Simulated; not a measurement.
# TiCl₄F: geometry relaxation (part 1 of 2)

The run: geometry relaxation of TiCl₄F, multiplicity 2. Method and program: UKS PBE/def2-SVP.

The input holds or restrains some coordinates. It belongs to a series of runs on one base structure; here: pulled along the bonds that form and break, towards end A. Figures and captions count atoms from 1; the log counts them from 0 in places.

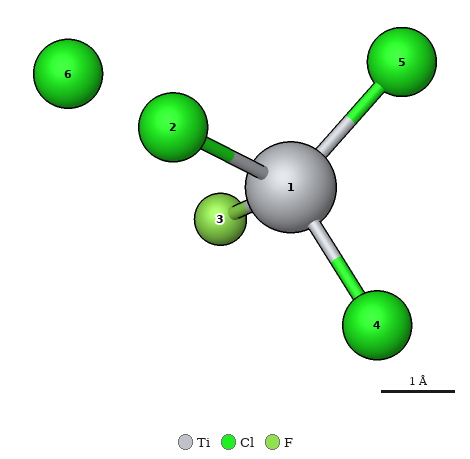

*The input geometry (ball-and-stick view, seen at a tilt; atoms are numbered from 1 in the order of the input). Sticks mark near contacts.*

Bond lengths as drawn: Cl–Ti 2.37 to 2.62 Å and F–Ti 1.83 Å.

### Key numbers

| quantity | value |
| --- | --- |
| outcome | converged under the restraints of the input |
| total energy | −75879.2213 eV |
| mean-field energy | −75879.2213 eV |
| ⟨S²⟩ | 0.751 |
| largest force (length of the vector) at the end, held atoms and coordinates included | 1.213 eV/Å |
| hardware | 4 threads of Arm Neoverse V1, 24 GiB of memory available, shared host |
| wall time | 2.1 min (CPU time 8 min) |
| peak memory | 0.36 GiB |

### The input
```yaml
crystal:
  periodic: [false, false, false]
  atoms:
    - { symbol: Ti, position_ang: [0.0, 0.0, 0.0] }
    - { symbol: Cl, position_ang: [0.0, 0.0, 2.62] }
    - { symbol: F, position_ang: [1.7257, 0.0, -0.6094] }
    - { symbol: Cl, position_ang: [-1.1163, 1.9339, -0.7892] }
    - { symbol: Cl, position_ang: [-1.1163, -1.9339, -0.7892] }
    - { symbol: Cl, position_ang: [0.0, 0.0, 4.96] }
magnetization:
  spin_polarized: true
  initial_magnetization: 1
basis:
  gaussian: { orbitals: def2-SVP }
hamiltonian:
  xc: pbe
relax:
  f_tol: 0.15
  max_steps: 25
  restrain:
    - { distance: [1, 5], at: 3.24, k: 30.0 }
    - { distance: [0, 1], at: 2.37, k: 30.0 }
output:
  orbitals: {}
```

Run as:
```bash
dft run input.yaml --threads 4 --pin off --max-ram 5120MiB --backend cpu --events-out ev --progress --plain --runs-dir out
```

### Log
```
The last accepted step is kept in [file] (removed where the run ends without a failure and the disk answers)
Engine: dft, aarch64-unknown-linux-gnu
Functional definition: PBE
  parameter kappa = 0.804
  parameter beta = 0.06672455060314922
  exchange = pbe_x(kappa = kappa, mu = beta*pi^2/3)
  correlation = pbe_c(beta = beta)
1308 factors; their error is unknown
mean field evaluation 1: about -75873.7033 eV, gradient 3.1e1 eV
mean field evaluation 2: about -75228.1848 eV, gradient 3.3e2 eV
mean field evaluation 4: about -75755.9054 eV, gradient 1.7e2 eV
mean field evaluation 8: about -75877.8842 eV, gradient 2.4e-2 eV
mean field evaluation 16: about -75873.1548 eV, gradient 2.0e1 eV
mean field evaluation 32: about -75877.5942 eV, gradient 1.9e0 eV
mean field evaluation 64: about -75876.0819 eV, gradient 2.3e0 eV
mean field evaluation 96: about -75859.6649 eV, gradient 4.8e1 eV
mean field evaluation 128: about -75876.8591 eV, gradient 1.5e0 eV
mean field -75877.82084385 eV, -2788.4584841773 hartree, gradient 1.2e-5 eV, S^2 0.756332; 6 other end points of the search recorded, 0 dependent functions left out
the calculation of the forces begins
reference -75877.82094806 eV, -2788.4584880069 hartree; 50, 49 occupied and 67, 68 virtual orbitals, 1308 factors
relax step   1: F+E_penalty+E_count = -75877.82084385 eV  Δ(F+E_penalty+E_count) = +0.000e0 eV  max|allowed force component| = 2.488e0 eV/Å  E_restraint = 13.08750000 eV  max|allowed force component, restraints' pulls added| = 3.680e1 eV/Å  Δτ_max = 0.0000 Å  (556 SCF iters, accepted)
  distance Cl 1 - Cl 5 = 2.3400 Å
  distance Ti 0 - Cl 1 = 2.6200 Å
these checks for a lower state are left out or cut short: starts, cluster_reference, orbital_swaps, neighbouring_geometries, increment
1308 factors; their error is unknown
mean field -75878.43675238 eV, -2788.4811183983 hartree, gradient 1.6e-5 eV, S^2 0.752311; 0 other end points of the search recorded, 0 dependent functions left out
[... from here on the field's lines of each further geometry are left out, up to the last ...]
relax step   2: F+E_penalty+E_count = -75878.43675238 eV  Δ(F+E_penalty+E_count) = -6.159e-1 eV  max|allowed force component| = 2.175e0 eV/Å  E_restraint = 4.46773574 eV  max|allowed force component, restraints' pulls added| = 1.972e1 eV/Å  Δτ_max = 0.1950 Å  (53 SCF iters, accepted)
relax step   3: F+E_penalty+E_count = -75878.97487561 eV  Δ(F+E_penalty+E_count) = -5.381e-1 eV  max|allowed force component| = 1.143e0 eV/Å  E_restraint = 0.47457672 eV  max|allowed force component, restraints' pulls added| = 4.577e0 eV/Å  Δτ_max = 0.1994 Å  (63 SCF iters, accepted)
relax step   4: F+E_penalty+E_count = -75879.05394558 eV  Δ(F+E_penalty+E_count) = -7.907e-2 eV  max|allowed force component| = 1.300e0 eV/Å  E_restraint = 0.05536336 eV  max|allowed force component, restraints' pulls added| = 7.973e-1 eV/Å  Δτ_max = 0.2000 Å  (63 SCF iters, accepted)
relax step   5: F+E_penalty+E_count = -75879.06492235 eV  Δ(F+E_penalty+E_count) = -1.098e-2 eV  max|allowed force component| = 1.494e0 eV/Å  E_restraint = 0.03377177 eV  max|allowed force component, restraints' pulls added| = 1.301e-1 eV/Å  Δτ_max = 0.1999 Å  (64 SCF iters, accepted)
relax step   6: F+E_penalty+E_count = -75879.04786417 eV  Δ(F+E_penalty+E_count) = +1.706e-2 eV  max|allowed force component| = 1.195e0 eV/Å  E_restraint = 0.06831425 eV  max|allowed force component, restraints' pulls added| = 1.622e0 eV/Å  Δτ_max = 0.1977 Å  (64 SCF iters, rejected (line search))
relax step   7: F+E_penalty+E_count = -75879.07228317 eV  Δ(F+E_penalty+E_count) = -7.361e-3 eV  max|allowed force component| = 1.422e0 eV/Å  E_restraint = 0.03972016 eV  max|allowed force component, restraints' pulls added| = 2.865e-1 eV/Å  Δτ_max = 0.0572 Å  (58 SCF iters, accepted)
relax step   8: F+E_penalty+E_count = -75879.07577782 eV  Δ(F+E_penalty+E_count) = -3.495e-3 eV  max|allowed force component| = 1.400e0 eV/Å  E_restraint = 0.03358542 eV  max|allowed force component, restraints' pulls added| = 1.646e-1 eV/Å  Δτ_max = 0.1000 Å  (62 SCF iters, accepted)
relax step   9: F+E_penalty+E_count = -75879.07115496 eV  Δ(F+E_penalty+E_count) = +4.623e-3 eV  max|allowed force component| = 1.311e0 eV/Å  E_restraint = 0.02738358 eV  max|allowed force component, restraints' pulls added| = 7.281e-1 eV/Å  Δτ_max = 0.1463 Å  (63 SCF iters, accepted)
relax step  10: F+E_penalty+E_count = -75879.10262713 eV  Δ(F+E_penalty+E_count) = -3.147e-2 eV  max|allowed force component| = 1.269e0 eV/Å  E_restraint = 0.03177674 eV  max|allowed force component, restraints' pulls added| = 1.550e-1 eV/Å  Δτ_max = 0.2000 Å  (64 SCF iters, accepted)
relax step  11: F+E_penalty+E_count = -75879.11703939 eV  Δ(F+E_penalty+E_count) = -1.441e-2 eV  max|allowed force component| = 1.240e0 eV/Å  E_restraint = 0.03054764 eV  max|allowed force component, restraints' pulls added| = 1.204e-1 eV/Å  Δτ_max = 0.1997 Å  (71 SCF iters, accepted)
relax step  12: F+E_penalty+E_count = -75879.12076618 eV  Δ(F+E_penalty+E_count) = -3.727e-3 eV  max|allowed force component| = 1.168e0 eV/Å  E_restraint = 0.02395642 eV  max|allowed force component, restraints' pulls added| = 4.101e-1 eV/Å  Δτ_max = 0.1935 Å  (72 SCF iters, accepted)
relax step  13: F+E_penalty+E_count = -75879.13397503 eV  Δ(F+E_penalty+E_count) = -1.321e-2 eV  max|allowed force component| = 1.008e0 eV/Å  E_restraint = 0.02357372 eV  max|allowed force component, restraints' pulls added| = 3.734e-1 eV/Å  Δτ_max = 0.1954 Å  (74 SCF iters, accepted)
relax step  14: F+E_penalty+E_count = -75879.14797326 eV  Δ(F+E_penalty+E_count) = -1.400e-2 eV  max|allowed force component| = 9.978e-1 eV/Å  E_restraint = 0.02426074 eV  max|allowed force component, restraints' pulls added| = 3.774e-1 eV/Å  Δτ_max = 0.1950 Å  (72 SCF iters, accepted)
relax step  15: F+E_penalty+E_count = -75879.17188820 eV  Δ(F+E_penalty+E_count) = -2.391e-2 eV  max|allowed force component| = 1.001e0 eV/Å  E_restraint = 0.02568572 eV  max|allowed force component, restraints' pulls added| = 2.111e-1 eV/Å  Δτ_max = 0.2000 Å  (55 SCF iters, accepted)
relax step  16: F+E_penalty+E_count = -75879.19229256 eV  Δ(F+E_penalty+E_count) = -2.040e-2 eV  max|allowed force component| = 9.914e-1 eV/Å  E_restraint = 0.02433249 eV  max|allowed force component, restraints' pulls added| = 2.151e-1 eV/Å  Δτ_max = 0.1926 Å  (52 SCF iters, accepted)
the calculation of the forces begins
reference -75879.22130468 eV, -2788.5099501635 hartree; 50, 49 occupied and 67, 68 virtual orbitals, 1308 factors
relax step  17: F+E_penalty+E_count = -75879.22120521 eV  Δ(F+E_penalty+E_count) = -2.891e-2 eV  max|allowed force component| = 1.007e0 eV/Å  E_restraint = 0.02714180 eV  max|allowed force component, restraints' pulls added| = 1.306e-1 eV/Å  Δτ_max = 0.1957 Å  (52 SCF iters, accepted)
  distance Cl 1 - Cl 5 = 3.2303 Å
  distance Ti 0 - Cl 1 = 2.3286 Å
1308 factors; their error is unknown
mean field evaluation 416: about -75879.2212 eV, gradient 2.8e-2 eV
mean field evaluation 448: about -75879.2070 eV, gradient 1.3e0 eV
```

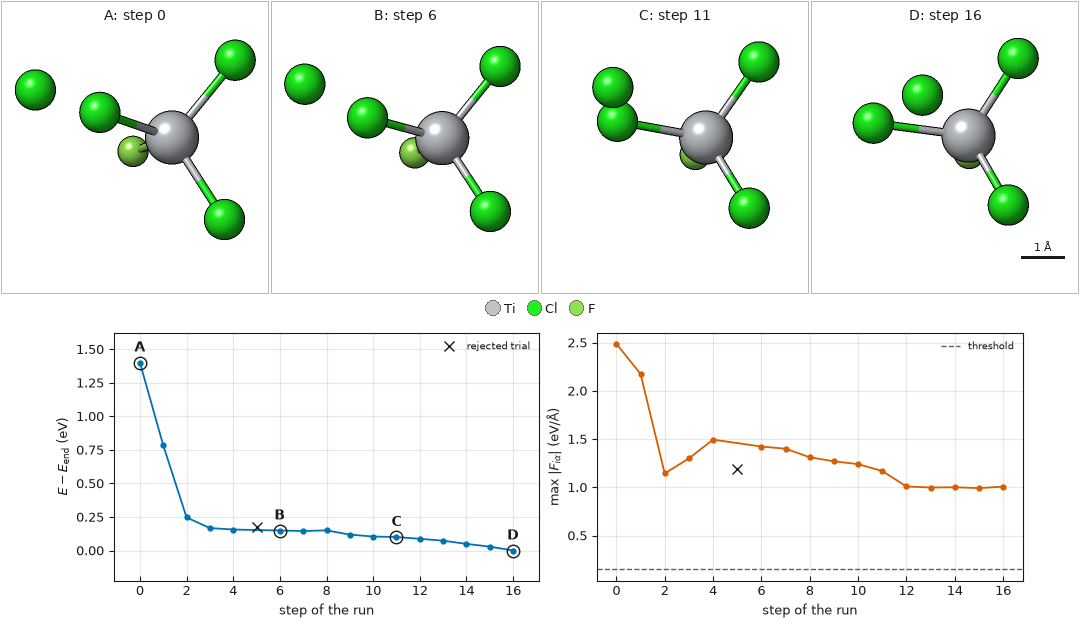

*Frames of the restrained relaxation (ball-and-stick view, seen at a tilt) above the curves, on which the letters mark them (the first geometry is step 0 here and step 1 in the log).*

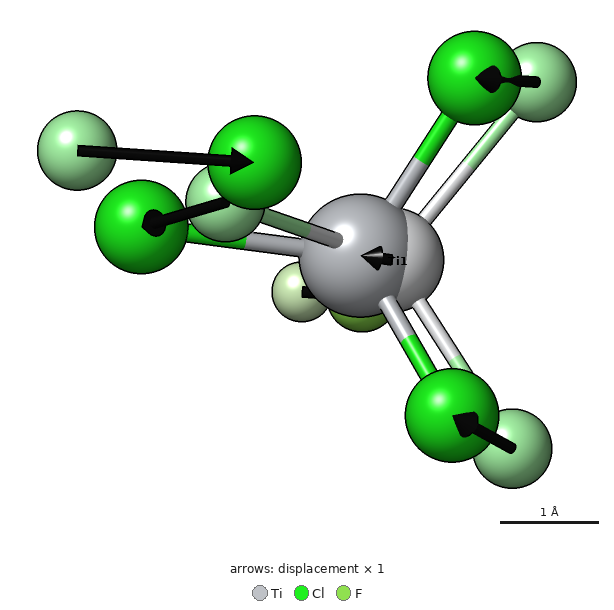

*Start (faint) and end (solid) with the displacements as black arrows, at true length (ball-and-stick view, seen at a tilt). The two geometries are laid on each other by the best rigid fit.*

The atom that moves furthest after the best rigid fit is Cl6 (1.82 Å). By element the largest moves are Cl 1.82 Å, F 0.62 Å, Ti 0.33 Å. Distances before and after: Ti1–Cl2 2.620 → 2.329 Å, Ti1–Cl4 2.368 → 2.168 Å, Ti1–F3 1.830 → 1.726 Å. Among the angles that change: Cl2–Ti1–Cl4 109.5° → 112.8°, Cl2–Ti1–F3 109.4° → 106.1°, F3–Ti1–Cl4 109.5° → 107.1°. After 16 geometry steps the energy has fallen by 1.400 eV. The largest force component goes from 2.5 to 1 eV/Å. The line search rejected the trial step at point 5 (counted from 0) and went back. (Atoms are counted from 1 in the order of the input.)

```
mean field -75879.22120521 eV, -2788.5099465080 hartree, gradient 5.4e-6 eV, S^2 0.751470; 8 other end points of the search recorded, 0 dependent functions left out
the calculation of the forces begins
reference -75879.22130468 eV, -2788.5099501635 hartree; 50, 49 occupied and 67, 68 virtual orbitals, 1308 factors
Total energy: -75879.22130468 eV, -2788.5099501635 hartree
Atom 0 at     0.130057     0.000001     0.264114 Å, force     0.648890    -0.000005     1.007107 eV/Å
Atom 1 at     1.574461     0.000003     2.090578 Å, force    -0.974543    -0.000001    -0.722164 eV/Å
Atom 2 at     1.133196    -0.000001    -1.139951 Å, force     0.029437     0.000001    -0.035823 eV/Å
Atom 3 at    -1.103003     1.780060     0.166758 Å, force     0.000093     0.009337     0.019514 eV/Å
Atom 4 at    -1.103003    -1.780059     0.166765 Å, force     0.000095    -0.009333     0.019513 eV/Å
Atom 5 at    -1.138607    -0.000004     3.843936 Å, force     0.296027     0.000001    -0.288147 eV/Å
Dipole moment:     0.012039     0.000001    -0.296804 e Å
```
